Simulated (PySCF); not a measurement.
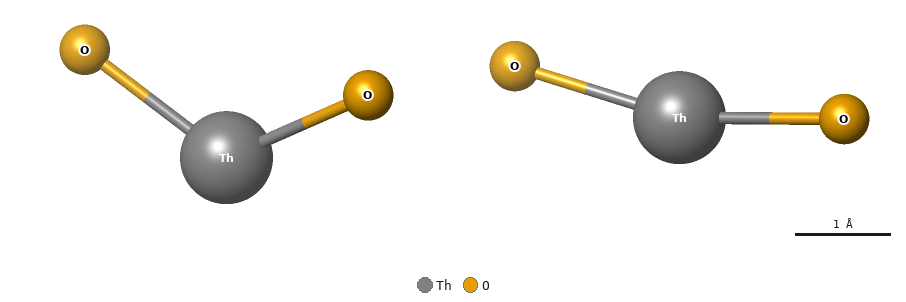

Two geometries of ThO₂, drawn at one scale. One is the start of a relaxation, the other its converged end. A ball-and-stick model, seen at a tilt.

Theory: RKS PBE0, Th Stuttgart RSC 1997 with ECP60, O def2-SVP; non-relativistic Hamiltonian with scalar-relativistic core potentials; density fitting (PySCF 2.14.0). Settings: symmetry kept (C2v).

Which of the two is the end point?

The left one is the relaxed one. The start is a saddle point found before, displaced along its imaginary mode. The largest move after the best rigid fit is that of the Th atom, 0.45 Å. By element the largest moves are Th 0.45 Å, O 0.35 Å. Among the contacts that change: O–Th 1.907 → 1.889 Å. Among the angles between lasting bonds that change: O–Th–O 162.8° → 118.5°. The energy falls by 0.323 eV in 9 geometry steps. The largest force component goes from 0.75 to 0.0046 eV/Å. Cost: 52 s on 2 threads of Intel(R) Xeon(R) Platinum 8375C CPU @ 2.90GHz (Ice Lake) (shared host), peak memory 0.89 GiB.
